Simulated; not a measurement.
# Photoemission of the MXene Sc2C1 with OH ends

What would XPS and angle-resolved spectra of the MXene Sc2C1 with OH ends look like?

Main program and level: unnamed code; DFT, PBE, plane-wave PAW, default files, scalar-relativistic, in the first sound run; inputs show where later runs differ.

### Step 1. Starting point

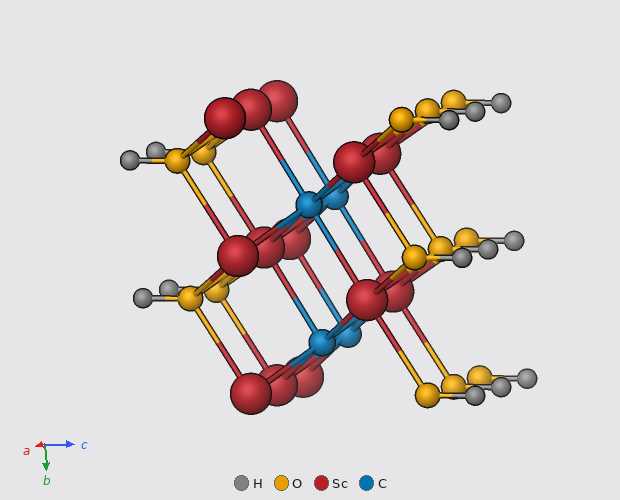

Start, viewed from the side, with the c axis across the page; hydrogen grey, oxygen orange, scandium red, carbon blue. Some periodic images of atoms are drawn too.

The cell holds 28 atoms: 8 H, 8 O, 8 Sc and 4 C. Its edges and angles: a = 6.700 Å, b = 6.700 Å, c = 21.860 Å, α = 90.0°, β = 90.0°, γ = 120.0°. It derives from Sc2C1. How the cell was made: MXene sheet; termination: OH; lattice typed at the start. Regions: L1, 4 atoms (4 H); L2, 4 atoms (4 O); L3, 4 atoms (4 Sc); in, 8 atoms (4 C and 4 Sc); rest, 8 atoms (4 O and 4 H). Vacuum lies along c.

### Step 2. Relaxing the atoms

Levels and vacuum steps follow bond lengths, so the atoms are relaxed first.

input.yaml reads:

```yaml
crystal:
  lattice:
    - [6.7, 0.0, 0.0]
    - [-3.35, 5.8023702054, 0.0]
    - [0.0, 0.0, 21.86]
  atoms:
    - { symbol: H, position: [0.0, 0.0, 0.656907594] }
    - { symbol: H, position: [0.0, 0.5, 0.656907594] }
    - { symbol: H, position: [0.5, 0.0, 0.656907594] }
    - { symbol: H, position: [0.5, 0.5, 0.656907594] }
    - { symbol: O, position: [0.0, 0.0, 0.612076853] }
    - { symbol: O, position: [0.0, 0.5, 0.612076853] }
    - { symbol: O, position: [0.5, 0.0, 0.612076853] }
    - { symbol: O, position: [0.5, 0.5, 0.612076853] }
    - { symbol: Sc, position: [0.333333333, 0.666666667, 0.554894785] }
    - { symbol: Sc, position: [0.333333333, 0.166666667, 0.554894785] }
    - { symbol: Sc, position: [0.833333333, 0.666666667, 0.554894785] }
    - { symbol: Sc, position: [0.833333333, 0.166666667, 0.554894785] }
    - { symbol: C, position: [0.166666667, 0.333333333, 0.5] }
    - { symbol: C, position: [0.166666667, 0.833333333, 0.5] }
    - { symbol: C, position: [0.666666667, 0.333333333, 0.5] }
    - { symbol: C, position: [0.666666667, 0.833333333, 0.5] }
    - { symbol: Sc, position: [0.0, 0.0, 0.445105215] }
    - { symbol: Sc, position: [0.0, 0.5, 0.445105215] }
    - { symbol: Sc, position: [0.5, 0.0, 0.445105215] }
    - { symbol: Sc, position: [0.5, 0.5, 0.445105215] }
    - { symbol: O, position: [0.333333333, 0.666666667, 0.387923147] }
    - { symbol: O, position: [0.333333333, 0.166666667, 0.387923147] }
    - { symbol: O, position: [0.833333333, 0.666666667, 0.387923147] }
    - { symbol: O, position: [0.833333333, 0.166666667, 0.387923147] }
    - { symbol: H, position: [0.333333333, 0.666666667, 0.343092406] }
    - { symbol: H, position: [0.333333333, 0.166666667, 0.343092406] }
    - { symbol: H, position: [0.833333333, 0.666666667, 0.343092406] }
    - { symbol: H, position: [0.833333333, 0.166666667, 0.343092406] }
kpoints:
  mp_grid: { grid: [6, 6, 1] }
scf:
  occupations: { method: fermi_dirac, width: 0.05 }
  n_extra_bands: 20
hamiltonian:
  xc: pbe
  pseudopotentials: { kind: paw }
output:
  forces: true
  write_potential: true
  volumetric_format: []
relax:
  f_tol: 0.03
  max_steps: 45
  cell: { fix: [c, alpha, beta] }
```

Launch:

```
$ dft run input.yaml --threads 4 --pin off --max-ram 14336MiB --backend cpu --events-out ev --progress --plain --runs-dir out
```

Numbers of over 12 decimals in the logs are rounded to 6 here.

What it wrote:

```text
scf.n_extra_bands = 20 over 80 filled bands (N_el = 160.0): the run solves 100 bands
Engine: dft, aarch64-unknown-linux-gnu
Pseudopotentials: kind: paw
Pseudopotential: H, paw, valence charge 1, recommended cutoff 420 eV (normal), H.paw
Pseudopotential: O, paw, valence charge 6, recommended cutoff 420 eV (normal), O.paw
Pseudopotential: Sc, paw, valence charge 11, recommended cutoff 420 eV (normal), Sc.paw
Pseudopotential: C, paw, valence charge 4, recommended cutoff 420 eV (normal), C.paw
Functional definition: PBE
  parameter kappa = 0.804
  parameter beta = 0.066725
  exchange = pbe_x(kappa = kappa, mu = beta*pi^2/3)
  correlation = pbe_c(beta = beta)
Crystal: 28 atoms, lattice volume = 849.827 Å³
Basis set: ecut = 420 eV, 16561 PW (Γ), exchange–correlation on 90×90×300 points (8 copies of the dense FFT grid, shifted against one another)
Bands: 100, of which v1, the nominal top of the filled ones, is band 80 counted from 1 (79 counted from 0)
Symmetry: 48 space group operations
Space group: P-3m1 (ITA 164), of the structure as read, at distance tolerance 9.5e-5 Å
k-points: 7 of 36
Non-local potential: H, projectors of the file, l = 0: 2, l = 1: 1
Non-local potential: O, projectors of the file, l = 0: 2, l = 1: 2, l = 2: 1
Non-local potential: Sc, projectors of the file, l = 0: 3, l = 1: 2, l = 2: 3, l = 3: 1
Non-local potential: C, projectors of the file, l = 0: 2, l = 1: 2, l = 2: 1
PAW form: soft (Blöchl's): semilocal exchange-correlation on the pseudo side does not see the compensation charge
PAW one-centre angular grid: H, 110 points (default); XC on 64 Gauss nodes
PAW one-centre angular grid: O, 110 points (default); XC on 64 Gauss nodes
PAW one-centre angular grid: Sc, 590 points (default); XC on 64 Gauss nodes
PAW one-centre angular grid: C, 110 points (default); XC on 64 Gauss nodes
Initial density: superposition of atomic densities (neutral atoms: chi_scale 0, normalization atom), corrected by the library's trained network
Initial wavefunctions: pseudopotential atomic-orbital guess
Functional: x = pbe(κ = 0.804, μ = 0.219515), c = pbe(β = 0.066725)
SCF iter   1: F=—  HF=-22778.841392 eV  |F-HF|=—  |Δ(HF+E_count)|=         —  Δρ=2.67e-3  dr2=1.44e-1  ethr=1.77e-3  ⟨swp⟩=15.4  Hψ=4087  notcnv=0  defer=12
preconditioner: auto → Resta (q_TF=auto, 2.065 Å⁻¹)  ε∞=2.6  [insulator: Δε(μ)=1.073 eV  Ē_g=9.869 eV  σ=0.050 eV  W_gap=1.00  n_scr=134 (ndim 8)  ℏωp=12.5 eV  f_vac=0.628  D(μ)=0.00/eV (n_scr^D=0)  ε∞_Penn≈2.6  vacuum switching on, ρ_ref=7.1e-3 e/Å³]
SCF iter   2: F=—  HF=-22778.816286 eV  |F-HF|=—  |Δ(HF+E_count)|=   2.51e-2  Δρ=1.52e-3  dr2=3.30e-2  ethr=9.01e-5  ⟨swp⟩=4.0  Hψ=1176  notcnv=0  defer=59
SCF iter   3: F=—  HF=-22778.812910 eV  |F-HF|=—  |Δ(HF+E_count)|=   3.38e-3  Δρ=1.11e-3  dr2=1.38e-2  ethr=2.06e-5  ⟨swp⟩=2.9  Hψ=1032  notcnv=0  defer=59
SCF iter   4: F=—  HF=-22778.810554 eV  |F-HF|=—  |Δ(HF+E_count)|=   2.36e-3  Δρ=2.39e-4  dr2=7.75e-4  ethr=8.62e-6  ⟨swp⟩=3.0  Hψ=1013  notcnv=0  defer=59
SCF iter   5: F=—  HF=-22778.810584 eV  |F-HF|=—  |Δ(HF+E_count)|=   3.00e-5  Δρ=1.30e-4  dr2=1.78e-4  ethr=4.84e-7  ⟨swp⟩=2.6  Hψ=946  notcnv=0  defer=59
SCF iter   6: F=—  HF=-22778.810574 eV  |F-HF|=—  |Δ(HF+E_count)|=   1.01e-5  Δρ=4.83e-5  dr2=1.65e-5  ethr=1.11e-7  ⟨swp⟩=2.0  Hψ=934  notcnv=0  defer=66
SCF iter   7: F=—  HF=-22778.810133 eV  |F-HF|=—  |Δ(HF+E_count)|=   4.41e-4  Δρ=8.29e-6  dr2=4.38e-7  ethr=1.03e-8  ⟨swp⟩=2.3  Hψ=972  notcnv=0  defer=71
SCF iter   8: F=-22778.810134 eV  HF=-22778.810134 eV  |F-HF|=2.71e-8  |Δ(HF+E_count)|=   8.18e-7  Δρ=1.72e-6  dr2=1.83e-8  ethr=6.25e-11  ⟨swp⟩=10.0  Hψ=4511  notcnv=0
SCF 1 converged in 8 iterations: F = -22778.810134 eV  dr2 = 1.83e-8
  greatest PAW one-centre occupation: 0.998 electrons in one spin orbital (limit 2), on the Sc atom at site 19 (counted from 0), in its partial waves of l = 0
relax step   1: F+E_penalty+E_count = -22778.81013427 eV  Δ(F+E_penalty+E_count) = +0.000e0 eV  max|allowed force component| = 1.276e0 eV/Å  Δτ_max = 0.0000 Å  P = -0.392 GPa  Ω = 849.827 Å³  fix = [c, alpha, beta]  reactions: c +0.746 GPa  (8 SCF iters, dr2 threshold 1.00e-7 eV, accepted)
Crystal: 28 atoms, lattice volume = 795.766 Å³
Basis set: ecut = 420 eV, 15565 PW (Γ), exchange–correlation on 90×90×300 points (8 copies of the dense FFT grid, shifted against one another)
Initial density: handed on by an earlier stage of this run
Initial wavefunctions: those handed on with the density
iter 1 solved again at ethr=2.21e-3 eV; its pass at ethr=3.10e-3 eV (dr2=3.53e0 eV) is discarded
SCF iter   1: F=—  HF=-22778.715943 eV  |F-HF|=—  |Δ(HF+E_count)|=         —  Δρ=2.80e-2  dr2=3.55e0  ethr=2.21e-3  ⟨swp⟩=2.0  Hψ=3900  notcnv=0
preconditioner: auto → LDOS  [metal: Δε(μ)=0.019 eV  Ē_g=7.419 eV  σ=0.050 eV  W_gap=0.10  n_scr=122 (ndim 8)  ℏωp=11.8 eV  f_vac=0.596  D(μ)=6.21/eV (n_scr^D=26)  β→1.0]
SCF iter   2: F=—  HF=-22778.397859 eV  |F-HF|=—  |Δ(HF+E_count)|=   3.18e-1  Δρ=7.87e-3  dr2=5.79e-1  ethr=2.21e-3  ⟨swp⟩=3.7  Hψ=1691  notcnv=0  defer=23
SCF iter   3: F=—  HF=-22778.280350 eV  |F-HF|=—  |Δ(HF+E_count)|=   1.18e-1  Δρ=4.54e-3  dr2=3.13e-1  ethr=3.62e-4  ⟨swp⟩=3.3  Hψ=1171  notcnv=0  defer=54
SCF iter   4: F=—  HF=-22778.226327 eV  |F-HF|=—  |Δ(HF+E_count)|=   5.40e-2  Δρ=8.43e-4  dr2=3.69e-3  ethr=1.96e-4  ⟨swp⟩=2.1  Hψ=1027  notcnv=0  defer=56
SCF iter   5: F=—  HF=-22778.227701 eV  |F-HF|=—  |Δ(HF+E_count)|=   1.37e-3  Δρ=3.07e-4  dr2=7.59e-4  ethr=2.30e-6  ⟨swp⟩=2.4  Hψ=1100  notcnv=0  defer=56
SCF iter   6: F=—  HF=-22778.227455 eV  |F-HF|=—  |Δ(HF+E_count)|=   2.46e-4  Δρ=6.70e-5  dr2=7.19e-5  ethr=4.74e-7  ⟨swp⟩=2.0  Hψ=1088  notcnv=0  defer=56
SCF iter   7: F=—  HF=-22778.227457 eV  |F-HF|=—  |Δ(HF+E_count)|=   1.64e-6  Δρ=2.40e-5  dr2=6.55e-6  ethr=4.49e-8  ⟨swp⟩=2.4  Hψ=1033  notcnv=0  defer=56
SCF iter   8: F=—  HF=-22778.227464 eV  |F-HF|=—  |Δ(HF+E_count)|=   7.09e-6  Δρ=6.75e-6  dr2=3.16e-6  ethr=1.75e-9  ⟨swp⟩=10.1  Hψ=4931  notcnv=0
SCF iter   9: F=-22778.227464 eV  HF=-22778.227465 eV  |F-HF|=9.00e-7  |Δ(HF+E_count)|=   1.36e-6  Δρ=3.04e-6  dr2=1.57e-6  ethr=1.75e-9  ⟨swp⟩=9.4  Hψ=4306  notcnv=0
SCF 2 converged in 9 iterations: F = -22778.227464 eV  dr2 = 1.57e-6
relax step   2: F+E_penalty+E_count = -22778.22746406 eV  Δ(F+E_penalty+E_count) = +5.827e-1 eV  max|allowed force component| = 1.512e0 eV/Å  Δτ_max = 0.1922 Å  P = -0.844 GPa  Ω = 795.766 Å³  energy of the carried Pulay correction = +6.011e-2 eV  fix = [c, alpha, beta]  (9 SCF iters, dr2 threshold 2.80e-6 eV, rejected (line search))
Crystal: 28 atoms, lattice volume = 828.919 Å³
[...]
SCF iter   2: F=—  HF=-22779.194369 eV  |F-HF|=—  |Δ(HF+E_count)|=   2.03e-4  Δρ=5.71e-5  dr2=5.14e-6  ethr=9.97e-9  ⟨swp⟩=2.4  Hψ=1098  notcnv=0  defer=1
SCF iter   3: F=—  HF=-22779.194048 eV  |F-HF|=—  |Δ(HF+E_count)|=   3.21e-4  Δρ=2.50e-5  dr2=8.70e-7  ethr=3.21e-9  ⟨swp⟩=2.0  Hψ=1010  notcnv=0  defer=1
SCF iter   4: F=—  HF=-22779.194050 eV  |F-HF|=—  |Δ(HF+E_count)|=   1.98e-6  Δρ=2.87e-6  dr2=8.39e-8  ethr=5.44e-10  ⟨swp⟩=2.0  Hψ=1012  notcnv=0  defer=1
SCF iter   5: F=—  HF=-22779.194050 eV  |F-HF|=—  |Δ(HF+E_count)|=   8.40e-9  Δρ=1.11e-6  dr2=3.54e-9  ethr=5.25e-11  ⟨swp⟩=2.0  Hψ=954  notcnv=0  defer=1
SCF iter   6: F=-22779.194050 eV  HF=-22779.194050 eV  |F-HF|=1.24e-10  |Δ(HF+E_count)|=   6.36e-9  Δρ=1.98e-7  dr2=1.95e-10  ethr=1.00e-12  ⟨swp⟩=25.3  Hψ=4721  notcnv=0
SCF 6 converged in 6 iterations: F = -22779.194050 eV  dr2 = 1.95e-10
relax step   6: F+E_penalty+E_count = -22779.19404982 eV  Δ(F+E_penalty+E_count) = +2.274e-2 eV  max|allowed force component| = 4.319e-3 eV/Å  Δτ_max = 0.0000 Å  P = -0.033 GPa  Ω = 826.780 Å³  fix = [c, alpha, beta]  reactions: c -0.015 GPa  stress off target by 4.19e-2 GPa on what of the cell is left free  SCF on the basis re-selected at this cell (its energy is not comparable with the rows above)  (6 SCF iters)
basis re-selected at this cell: Δ(F+E_penalty+E_count) = +2.274e-2 eV, ΔP = -0.041 GPa vs the last step (what re-selecting the basis moved, of the pressure what is left beyond the Pulay correction that the steps carried, after the strain that the cell walked since its last selection, with what the two solves' SCF thresholds leave and, on support functions, any second-order correction that the steps lacked; it is no m [...]
WARN: The output density's exchange-correlation potential varies sharply where the density is thin. Do not read a vacuum level from v_tot or v_xc, or from such a field of the output density. On a cell that repeats whose density bears no net charge and no dipole along the vacuum's axis use v_es (v_loc + v_h of the components); under efield.dipole_correction with no amplitude use v_es + v_field, which holds any externa [...]
SCF converged after 6 iterations
Free energy (F): -22779.194050 eV
Harris-Foulkes:  -22779.194050 eV  (|F-HF|=1.24e-10)
Internal energy: -22779.193210 eV  (E = F + TS)
E sigma→0 (E₀):  -22779.193630 eV
Entropy (-TS):   -0.000840 eV (-0.030 meV/atom)
Fermi energy:    2.257659 eV
--- Per-component energies (eV) ---
  E_band       = -2458.219795
  E_kinetic    = 3971.905973
  E_local      = -120022.290641  (includes V_loc(G=0)·N_el)
  E_nonlocal   = 1147.663459
  E_hartree    = 57906.868361
  E_xc         = -1700.623656
  E_vxc        = -2132.531449  (∫ρ·V_xc dr)
  E_paw        = -9304.279569  (= ΣΔE_a)
  E_vpaw       = -1236.715434  (= ΣTr[D̂ρ^β])
  E_aug_tail   = 0.009592  (compensation charges beyond the density's cutoff)
  E_ewald      = 45221.553271
  E_smearing   = -0.000840  (= −TS)
  E_closure    = 0.000000  (closes the sum)
  Σ components = -22779.194050   (vs F -22779.194050, Δ=0.00e0)
--- Forces (eV/Å), atoms counted from 1 ---
  atom   1  H      0.00000000    -0.00000000    -0.00431929
  atom   2  H      0.00000000    -0.00000000    -0.00431929
  atom   3  H      0.00000000    -0.00000000    -0.00431929
  atom   4  H     -0.00000000    -0.00000000    -0.00431929
  atom   5  O     -0.00000000     0.00000000     0.00155597
  atom   6  O     -0.00000000     0.00000000     0.00155597
  atom   7  O      0.00000000     0.00000000     0.00155597
  atom   8  O      0.00000000     0.00000000     0.00155597
  atom   9  Sc    -0.00000000    -0.00000000     0.00099900
  atom  10  Sc    -0.00000000    -0.00000000     0.00099900
  atom  11  Sc    -0.00000000    -0.00000000     0.00099900
  atom  12  Sc     0.00000000    -0.00000000     0.00099900
  atom  13  C     -0.00000000     0.00000000     0.00000000
  atom  14  C     -0.00000000    -0.00000000     0.00000000
  atom  15  C      0.00000000    -0.00000000    -0.00000000
  atom  16  C     -0.00000000     0.00000000    -0.00000000
  atom  17  Sc    -0.00000000     0.00000000    -0.00099900
  atom  18  Sc     0.00000000     0.00000000    -0.00099900
  atom  19  Sc    -0.00000000     0.00000000    -0.00099900
  atom  20  Sc    -0.00000000     0.00000000    -0.00099900
  atom  21  O     -0.00000000    -0.00000000    -0.00155597
  atom  22  O     -0.00000000    -0.00000000    -0.00155597
  atom  23  O      0.00000000    -0.00000000    -0.00155597
  atom  24  O     -0.00000000    -0.00000000    -0.00155597
  atom  25  H     -0.00000000     0.00000000     0.00431929
  atom  26  H      0.00000000     0.00000000     0.00431929
  atom  27  H      0.00000000     0.00000000     0.00431929
  atom  28  H     -0.00000000     0.00000000     0.00431929
  max |Σ_I F_I| component: 2.72e-17 eV/Å
--- Stress (GPa, compression-positive) ---
       -0.041899       0.000000       0.000000
       -0.000000      -0.041899       0.000000
        0.000000       0.000000      -0.015435
  P = ⅓ Tr σ = -0.0331 GPa (-0.331 kbar)
--- Band table (eV; the first three rows and the last of 7) ---
  k-point 0: bands = [... 76 lower, 1.5840, 1.5840, 2.0008, 2.0008, 2.4590, 2.6153, 2.7913, 2.7913, ... 16 higher]
  k-point 1: bands = [... 76 lower, 1.3146, 1.5905, 1.6923, 1.9393, 2.6214, 2.7013, 2.8810, 3.1359, ... 16 higher]
  k-point 2: bands = [... 76 lower, 1.0120, 1.1035, 1.6189, 1.8074, 2.9637, 2.9956, 3.1323, 3.8033, ... 16 higher]
  k-point 6: bands = [... 76 lower, 1.0284, 1.2948, 1.2948, 1.2948, 3.7098, 3.7098, 3.7098, 3.8735, ... 16 higher]
--- Relaxed structure (5 steps of the walk, 4 accepted, 1 SCFs on fresh bases) ---
  F+E_penalty+E_count = -22779.19404982 eV   max|allowed force component| = 4.319e-3 eV/Å   (the final SCF, on the basis selected at the relaxed cell)
  cell:  # Å, volume = 826.7800 Å³
    - [6.608526, 0, 0]
    - [-3.304263, 5.723151, 0]
    - [0, 0, 21.86]
  atoms:
    - { symbol: H, position: [3.684222238286126e-17, -1.3712576045120306e-17, 0.658547] }
    - { symbol: H, position: [2.7755575615628914e-17, 0.500000, 0.658547] }
    - { symbol: H, position: [0.500000, -1.3712576045120306e-17, 0.658547] }
    - { symbol: H, position: [0.500000, 0.500000, 0.658547] }
    - { symbol: O, position: [3.684222238286126e-17, -1.3712576045120306e-17, 0.614284] }
    - { symbol: O, position: [2.7755575615628914e-17, 0.500000, 0.614284] }
    - { symbol: O, position: [0.500000, -1.3712576045120306e-17, 0.614284] }
    - { symbol: O, position: [0.500000, 0.500000, 0.614284] }
    - { symbol: Sc, position: [0.333333, 0.666667, 0.557761] }
    - { symbol: Sc, position: [0.333333, 0.166667, 0.557761] }
    - { symbol: Sc, position: [0.833333, 0.666667, 0.557761] }
    - { symbol: Sc, position: [0.833333, 0.166667, 0.557761] }
    - { symbol: C, position: [0.166667, 0.333333, 0.500000] }
    - { symbol: C, position: [0.166667, 0.833333, 0.500000] }
    - { symbol: C, position: [0.666667, 0.333333, 0.500000] }
    - { symbol: C, position: [0.666667, 0.833333, 0.500000] }
    - { symbol: Sc, position: [3.684222238286126e-17, -1.3712576045120306e-17, 0.442239] }
    - { symbol: Sc, position: [2.7755575615628914e-17, 0.500000, 0.442239] }
    - { symbol: Sc, position: [0.500000, -1.3712576045120306e-17, 0.442239] }
    - { symbol: Sc, position: [0.500000, 0.500000, 0.442239] }
    - { symbol: O, position: [0.333333, 0.666667, 0.385716] }
    - { symbol: O, position: [0.333333, 0.166667, 0.385716] }
    - { symbol: O, position: [0.833333, 0.666667, 0.385716] }
    - { symbol: O, position: [0.833333, 0.166667, 0.385716] }
    - { symbol: H, position: [0.333333, 0.666667, 0.341453] }
    - { symbol: H, position: [0.333333, 0.166667, 0.341453] }
    - { symbol: H, position: [0.833333, 0.666667, 0.341453] }
    - { symbol: H, position: [0.833333, 0.166667, 0.341453] }
```

Elapsed: 50 s, on 4 threads of Arm Neoverse V2, shared host; peak memory 2.4 GiB; 3.2 min of CPU time.

Step by step:

```csv
step,energy less that of the first step (eV),largest force component (eV/Å),pressure (GPa),volume (Å³)
1,0.0000,1.2762,-0.39,849.83
2,0.5827,1.5121,-0.84,795.77
3,-0.3942,0.2104,-0.26,828.92
4,-0.4043,0.0500,-0.10,828.14
5,-0.4067,0.0055,0.01,826.78
6*,-0.3839,0.0043,-0.03,826.78
```

Relaxation steps marked * repeat the geometry before them on a plane-wave basis chosen anew for their cell, so energy and pressure can jump there. Relaxation step 2 was tried and not accepted.

Forces are held to the 48 operations that the run works with; a distortion that breaks them can't arise in this run.

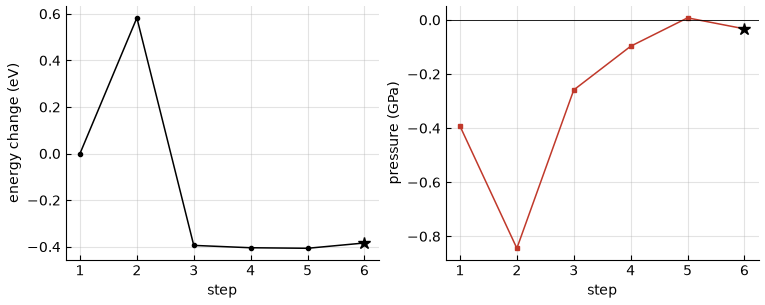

Energy and pressure along the relaxation. Stars mark steps on a basis chosen anew.

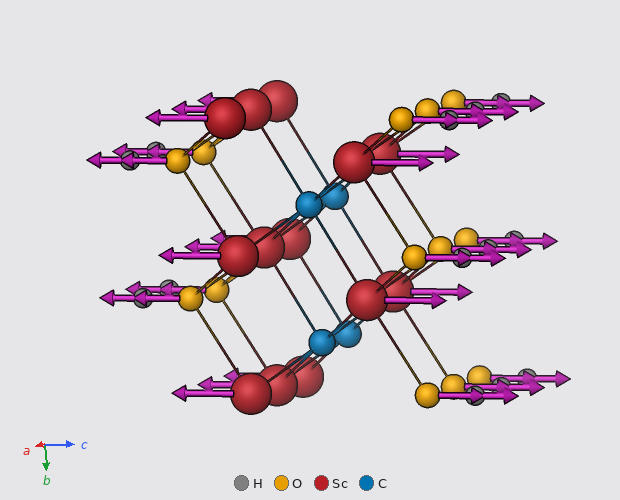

Displacements in the relaxation, exaggerated, measured against the changing cell; the longest in the cell stands for 0.06 Å. Some periodic images of atoms are drawn too.

```
cell as run  before  after  change
      a (Å)   6.700  6.609  -1.4 %
      b (Å)   6.700  6.609  -1.4 %
```

The atoms that moved most (Å, along periodic axes as changes of fractional coordinates times the final cell, across vacuum about the mean position):

```csv
atom,dx,dy,dz,length
Sc20,0.000,0.000,-0.063,0.063
Sc19,0.000,0.000,-0.063,0.063
Sc18,0.000,0.000,-0.063,0.063
Sc17,0.000,0.000,-0.063,0.063
Sc12,0.000,0.000,0.063,0.063
Sc11,0.000,0.000,0.063,0.063
Sc10,0.000,0.000,0.063,0.063
Sc9,0.000,0.000,0.063,0.063
```

This step gave:

- free energy: -22779.1940 eV
- energy at zero smearing: -22779.1936 eV
- smearing term TS: 8.40e-4 eV
- Fermi energy: 2.258 eV
- symmetry operations: 48
- pressure: -0.03308 GPa
- gap on the k-mesh: 0.4582 eV
- ionisation potential, upper face: 1.586 eV
- upper vacuum level less the lowest empty level (Kohn–Sham affinity): 1.128 eV
- ionisation potential, lower face: 1.586 eV

The relaxation ends with a largest force component of 0.0043 eV/Å.

(Continued in part 2 of 4.)

[Logs are printed without paths, hosts, clocks, repeated set-up lines and the standing remarks that a program may print on its own settings, such as how far it seeks lower states.]

[Hosts, paths, dates, database ids (printed as entryN), source tags and the programs' standing remarks are cut or masked in the printed files.]

[Maps of the electrostatic potential energy from the program leave out the sawtooth potential of an applied field or a dipole correction, so their vacuum need not be flat; work functions include it.]
